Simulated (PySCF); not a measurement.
# CHF$_{3}$···H$_{2}$O (SMILES FC(F)F.O): what the fields show

Input file:

```
{"job": {"kind": "inter", "xc": "wB97M-D3(BJ)", "basis": "def2-TZVPD", "pairs": false}, "charge": 0, "multiplicity": 1, "parts": [{"atoms": "0-4", "charge": 0, "multiplicity": 1}, {"atoms": "5-7", "charge": 0, "multiplicity": 1}]}
F      1.103324     0.211489    -0.934718
C     -0.022108     0.065190    -0.228884
F     -1.044694    -0.000731    -1.085866
F     -0.184048     1.154445     0.527523
H      0.027426    -0.839008     0.392228
O      0.433507    -2.637601     1.513254
H     -0.086790    -3.077442     2.190429
H      1.203893    -3.194538     1.374406
```

Command:

```sh
OMP_NUM_THREADS=1 python cluster_run.py task.json out
```

Geometry: PBE0-D3(BJ)/def2-SVPD.

Level of theory: PySCF, wB97M-D3(BJ)/def2-TZVPD, SCF density, gas phase.

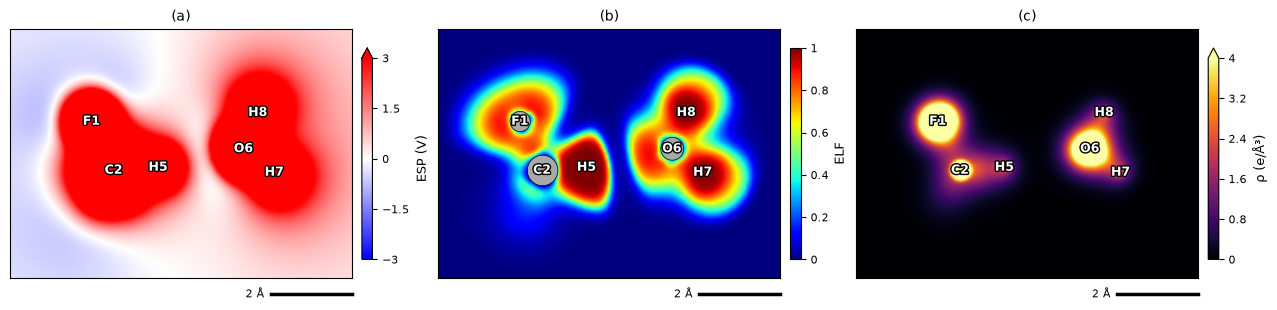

Figure 1. (a) electrostatic potential; (b) electron localisation function; (c) electron density on the plane of atoms H7, O6 and H8. Grey discs cover the atomic cores in the ELF map.

**Read the bonding off the picture.**

- Atoms in the plane: F, C, H and O.
- O6···H5 (2.16 Å): the density falls to about 0.11 e/Å³ on the way; the ELF dips to about 0.05 between them.
- C–F (1.34 Å): the density is about 2.4 e/Å³ at the midpoint; the ELF peaks at about 0.85 between the atoms (a shared but strongly polarised pair).
- O–H (0.96 Å): ρ at the midpoint is about 3.8 e/Å³; the ELF climbs to about 1 towards the hydrogen, as it does in any bond to H; an ordinary covalent bond to hydrogen.
- C–H (1.10 Å): ρ is about 2.3 e/Å³ halfway; the ELF is about 1 at the midpoint: a covalent bond by its length.
- The ELF also peaks beside F1, away from the bonds: lone-pair regions.
- Outside the dense part of the complex the potential is most negative (−0.7 V) near F1.

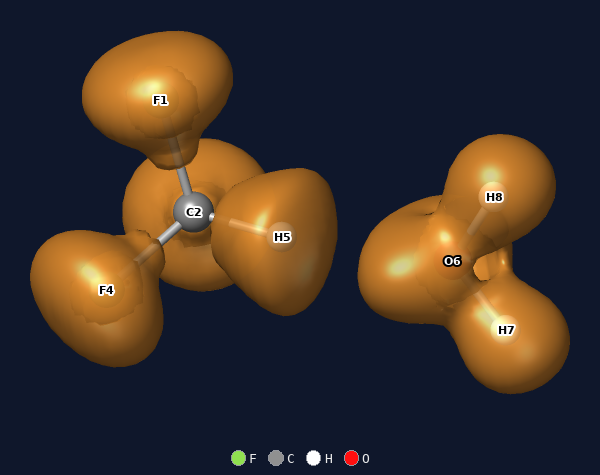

Figure 2. Isosurface of the ELF at 0.75 (orange), seen at a tilt. Only the valence region is drawn (cores and ρ < 0.01 e/Å³ removed).

**Where are the electrons localised?**

The ELF exceeds this value in one region around a hydrogen nucleus, three regions on F in which the atom's valence shell and bonds are merged and one joined region spread over several atoms (H, O), in which their bonds and any lone pairs are merged.

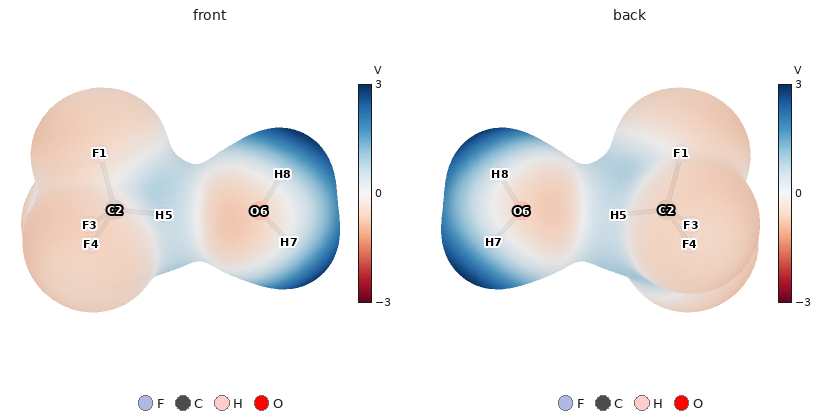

Figure 3. The electrostatic potential painted on the density surface at 0.002 e/bohr³, seen from the front and from behind; the colour scale runs from red (negative) to blue (positive).

**Where is the surface potential most negative and most positive?**

The most negative region (about −0.7 V, or −16 kcal/mol for a unit charge) lies over F1, F3, F4 and O6, the most positive (about +2.9 V, or +67 kcal/mol for a unit charge) over H7 and H8.

**How polar is the complex by this calculation?**

Its dipole moment is 4.04 D.

Time and hardware: the PySCF run behind this (8 atoms in its input) took 21 s of wall time on one thread of AMD EPYC 9R45, with a peak memory of 0.89 GiB. The host was shared with other jobs.
